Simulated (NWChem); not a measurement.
# CH₃ (charge +1): single-point calculation

- system: CH₃, charge +1
- method: CAM-B3LYP/aug-pcseg-1, RKS (NWChem 7.3.0)

The geometry is that of the parent species in another charge or spin state. The geometry comes from this level: PBE0-D4/def2-TZVP.

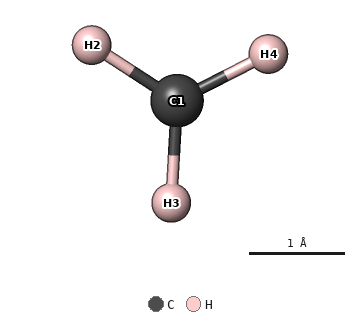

**Figure 1.** The structure as given in the input (ball-and-stick view, seen on its broad side; atoms are numbered from 1 in the order of the input).

### Input
```
start input
title "CH3"
memory 2200 mb
charge 1

geometry noautosym nocenter noautoz
C      0.000000     0.000000     0.000000
H      0.091200     0.901900     0.587200
H     -0.883200    -0.167600    -0.598700
H      0.792000    -0.734300     0.011400
end

basis spherical bse
C library aug-pcseg-1
H library aug-pcseg-1
end

dft
xc xcamb88 1.00 lyp 0.81 vwn_5 0.19 hfexch 1.00
cam 0.33 cam_alpha 0.19 cam_beta 0.46
grid fine
convergence energy 1e-08
direct
iterations 100
mulliken
noprint "final vectors analysis"
end

task dft
```

Run on 1 thread of Intel Xeon (Granite Rapids), 64 GiB of memory available, shared host.

Launched with:
```bash
nwchem input.nw > input.out
```

### What the program printed
```
Northwest Computational Chemistry Package (NWChem) 7.3.0
             --------------------------------------------------------

           Job information
           ---------------

    nwchem branch   = 7.3.0
    use scalapack   = T
    input           = input.nw
    prefix          = input.
    data base       = ./input.db
    status          = startup
    nproc           =        1

           Memory information
           ------------------

    heap     =     72089594 doubles =      550.0 Mbytes
    stack    =     72089599 doubles =      550.0 Mbytes
    global   =    144179200 doubles =     1100.0 Mbytes (distinct from heap & stack)
    total    =    288358393 doubles =     2200.0 Mbytes
    verify   = yes
    hardfail = no

           Directory information
           ---------------------

  0 permanent = .
  0 scratch   = .

                                NWChem Input Module
                                -------------------

                                        CH3
                                        ---

 Scaling coordinates for geometry "geometry" by  1.889725989
 (inverse scale =  0.529177249)

                             Geometry "geometry" -> ""
                             -------------------------

 Output coordinates in angstroms (scale by  1.889725989 to convert to a.u.)

  No.       Tag          Charge          X              Y              Z
 ---- ---------------- ---------- -------------- -------------- --------------
    1 C                    6.0000     0.00000000     0.00000000     0.00000000
    2 H                    1.0000     0.09120000     0.90190000     0.58720000
    3 H                    1.0000    -0.88320000    -0.16760000    -0.59870000
    4 H                    1.0000     0.79200000    -0.73430000     0.01140000

      Atomic Mass
      -----------

      C                 12.000000
      H                  1.007825

 Effective nuclear repulsion energy (a.u.)       9.6675860787

            Nuclear Dipole moment (a.u.)
            ----------------------------
        X                 Y               Z
 ---------------- ---------------- ----------------
     0.0000000000    -0.0000000000    -0.0001889726

            XYZ format geometry
            -------------------
     4
 geometry
 C                     0.00000000     0.00000000     0.00000000
 H                     0.09120000     0.90190000     0.58720000
 H                    -0.88320000    -0.16760000    -0.59870000
 H                     0.79200000    -0.73430000     0.01140000

 ==============================================================================
                                internuclear distances
 ------------------------------------------------------------------------------
       center one      |      center two      | atomic units |  angstroms
 ------------------------------------------------------------------------------
    2 H                |   1 C                |     2.04103  |     1.08007
    3 H                |   1 C                |     2.04106  |     1.08008
    4 H                |   1 C                |     2.04107  |     1.08009
 ------------------------------------------------------------------------------
                         number of included internuclear distances:          3
 ==============================================================================

 ==============================================================================
                                 internuclear angles
 ------------------------------------------------------------------------------
        center 1       |       center 2       |       center 3       |  degrees
 ------------------------------------------------------------------------------
    2 H                |   1 C                |   3 H                |   120.00
    2 H                |   1 C                |   4 H                |   120.00
    3 H                |   1 C                |   4 H                |   120.00
 ------------------------------------------------------------------------------
                            number of included internuclear angles:          3
 ==============================================================================

                      Basis "ao basis" -> "" (spherical)
                      -----
  [basis functions not shown]

 Summary of "ao basis" -> "" (spherical)
 ------------------------------------------------------------------------------
       Tag                 Description            Shells   Functions and Types
 ---------------- ------------------------------  ------  ---------------------
 C                        aug-pcseg-1                9       23   4s3p2d
 H                        aug-pcseg-1                5        9   3s2p

                                 NWChem DFT Module
                                 -----------------

                                        CH3

 Summary of "ao basis" -> "ao basis" (spherical)
 ------------------------------------------------------------------------------
       Tag                 Description            Shells   Functions and Types
 ---------------- ------------------------------  ------  ---------------------
 C                        aug-pcseg-1                9       23   4s3p2d
 H                        aug-pcseg-1                5        9   3s2p

  int_init: cando_txs set to always be  F
  Caching 1-el integrals
  itol2e modified to match energy
  convergence criterion.
  tol_rho modified to match energy
  convergence criterion.

            General Information
            -------------------
          SCF calculation type: DFT
          Wavefunction type:  closed shell.
          No. of atoms     :     4
          No. of electrons :     8
           Alpha electrons :     4
            Beta electrons :     4
          Charge           :     1
          Spin multiplicity:     1
          Use of symmetry is: off; symmetry adaption is: off
          Maximum number of iterations: 100
          This is a Direct SCF calculation.
          AO basis - number of functions:    50
                     number of shells:    24
          Convergence on energy requested:  1.00D-08
          Convergence on density requested:  1.00D-05
          Convergence on gradient requested:  5.00D-04

              XC Information
              --------------
                     Hartree-Fock (Exact) Exchange  1.000
                   CAM-Becke88 Exchange Functional  1.000
                      VWN V Correlation Functional  0.190 local
              Lee-Yang-Parr Correlation Functional  0.810

           Range-Separation Parameters
           ---------------------------
           Alpha           :  0.19
           Beta            :  0.46
           Gamma           :  0.33
           Short-Range HF  :     F

             Grid Information
             ----------------
          Grid used for XC integration:  fine
          Radial quadrature: Mura-Knowles
          Angular quadrature: Lebedev.
          Tag              B.-S. Rad. Rad. Pts. Rad. Cut. Ang. Pts.
          ---              ---------- --------- --------- ---------
          C                   0.70       70          12.0       590
          H                   0.35       60          13.0       590
          Grid pruning is: on
          Number of quadrature shells:   250
          Spatial weights used:  Erf1

          Convergence Information
          -----------------------
          Convergence aids based upon iterative change in
          total energy or number of iterations.
          Levelshifting, if invoked, occurs when the
          HOMO/LUMO gap drops below (HL_TOL):  1.00D-02
          DIIS, if invoked, will attempt to extrapolate
          using up to (NFOCK): 10 stored Fock matrices.

                    Damping( 0%)  Levelshifting(0.5)       DIIS
                  --------------- ------------------- ---------------
          dE  on:    start            ASAP                start
          dE off:    2 iters        100 iters           100 iters

      Screening Tolerance Information
      -------------------------------
          Density screening/tol_rho:  1.00D-11
          AO Gaussian exp screening on grid/accAOfunc:  18
          CD Gaussian exp screening on grid/accCDfunc:  20
          XC Gaussian exp screening on grid/accXCfunc:  20
          Schwarz screening/accCoul:  1.00D-09

      Superposition of Atomic Density Guess
      -------------------------------------

 Sum of atomic energies:         -39.14678093

 Renormalizing density from       9.00 to      8

      Non-variational initial energy
      ------------------------------

 Total energy =     -36.095459
 1-e energy   =     -62.548663
 2-e energy   =      16.785618
 HOMO         =      -0.992530
 LUMO         =      -0.678081

   Time after variat. SCF:      0.1

     ---------------------------------------------
      Total Density - Mulliken Population Analysis
     ---------------------------------------------

    Atom       Charge   Shell Charges
 -----------   ------   -------------------------------------------------------
    1 C    6     6.12   2.00  1.01  0.51  0.08  2.00  0.48  0.06  0.01 -0.03
    2 H    1     0.63   0.61  0.05 -0.02  0.02 -0.04
    3 H    1     0.63   0.61  0.05 -0.02  0.02 -0.04
    4 H    1     0.63   0.61  0.05 -0.02  0.02 -0.04
   Time prior to 1st pass:      0.1

 Grid_pts file          = ./input.gridpts.0
 Record size in doubles =  12289        No. of grid_pts per rec  =   3070
 Max. records in memory =     54        Max. recs in file   = *********

           Memory utilization after 1st SCF pass:
           Heap Space remaining (MW):       37.87            37870706
          Stack Space remaining (MW):       72.09            72089180

   convergence    iter        energy       DeltaE   RMS-Dens  Diis-err    time
 ---------------- ----- ----------------- --------- --------- ---------  ------
 d= 0,ls=0.0,diis     1    -39.4109766465 -4.91D+01  1.25D-02  3.09D-01     0.6
 d= 0,ls=0.0,diis     2    -39.4327062378 -2.17D-02  3.45D-03  5.20D-02     0.9
 d= 0,ls=0.0,diis     3    -39.4395526369 -6.85D-03  5.79D-04  7.83D-04     1.5
 d= 0,ls=0.0,diis     4    -39.4396535375 -1.01D-04  3.85D-05  5.40D-07     2.0
 d= 0,ls=0.0,diis     5    -39.4396536556 -1.18D-07  1.72D-06  9.84D-10     2.4
 d= 0,ls=0.0,diis     6    -39.4396536558 -2.77D-10  5.82D-08  3.92D-12     2.8

         Total DFT energy =      -39.439653655830
      One electron energy =      -68.112271765717
           Coulomb energy =       25.149209128583
    Exchange-Corr. energy =       -6.144177097346
 Nuclear repulsion energy =        9.667586078650

 Numeric. integr. density =        8.000000083413

     Total iterative time =      2.8s

     ---------------------------------------------
      Total Density - Mulliken Population Analysis
     ---------------------------------------------

    Atom       Charge   Shell Charges
 -----------   ------   -------------------------------------------------------
    1 C    6     6.07   2.00  0.84  0.66  0.12  1.79  0.61  0.05  0.01 -0.02
    2 H    1     0.64   0.71 -0.04 -0.02  0.02 -0.03
    3 H    1     0.64   0.71 -0.04 -0.02  0.02 -0.03
    4 H    1     0.64   0.71 -0.04 -0.02  0.02 -0.03

     -------------------------------------------
      Total Density - Lowdin Population Analysis
     -------------------------------------------

    Atom       Charge   Shell Charges
 -----------   ------   -------------------------------------------------------
    1 C    6     5.27   1.99  0.60  0.33  0.05  1.58  0.65  0.02  0.03  0.03
    2 H    1     0.91   0.58  0.14  0.02  0.06  0.12
    3 H    1     0.91   0.58  0.14  0.02  0.06  0.12
    4 H    1     0.91   0.58  0.14  0.02  0.06  0.12

 center of mass
 --------------
 x =   0.00000000 y =  -0.00000000 z =  -0.00001268

 moments of inertia (a.u.)
 ------------------
           7.500639615993           1.264288283717          -2.128285120589
           1.264288283717           7.626294729648          -2.237023745478
          -2.128285120589          -2.237023745478          10.064026473966

     Multipole analysis of the density
     ---------------------------------

     L   x y z        total         alpha         beta         nuclear
     -   - - -        -----         -----         ----         -------
     0   0 0 0      1.000000     -4.000000     -4.000000      9.000000

     1   1 0 0     -0.000004     -0.000002     -0.000002      0.000000
     1   0 1 0     -0.000008     -0.000004     -0.000004     -0.000000
     1   0 0 1     -0.000026      0.000081      0.000081     -0.000189

     2   2 0 0     -3.192729     -4.124006     -4.124006      5.055283
     2   1 1 0     -0.123833      0.565319      0.565319     -1.254472
     2   1 0 1      0.208362     -0.951699     -0.951699      2.111761
     2   0 2 0     -3.204945     -4.067775     -4.067775      4.930604
     2   0 1 1      0.219062     -1.000297     -1.000297      2.219655
     2   0 0 2     -3.443716     -2.977758     -2.977758      2.511799

 Task  times  cpu:        2.8s     wall:        2.8s
 Total times  cpu:        2.8s     wall:        2.8s
```

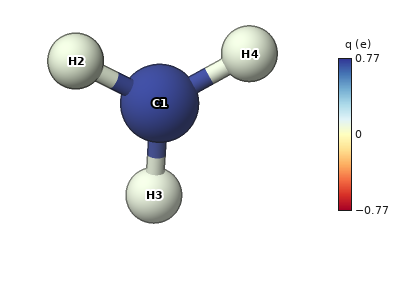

**Figure 2.** Löwdin charges, as the colour of each atom (ball-and-stick view, seen at a tilt; atoms are numbered from 1 in the order of the input). By element: C +0.73 and H +0.09 e.

### Results in brief

| quantity | value |
| --- | --- |
| outcome | converged |
| total energy | −39.439654 hartree |
| basis functions | 50 |
| wall time | 3.6 s |
| peak memory | 0.1 GiB |
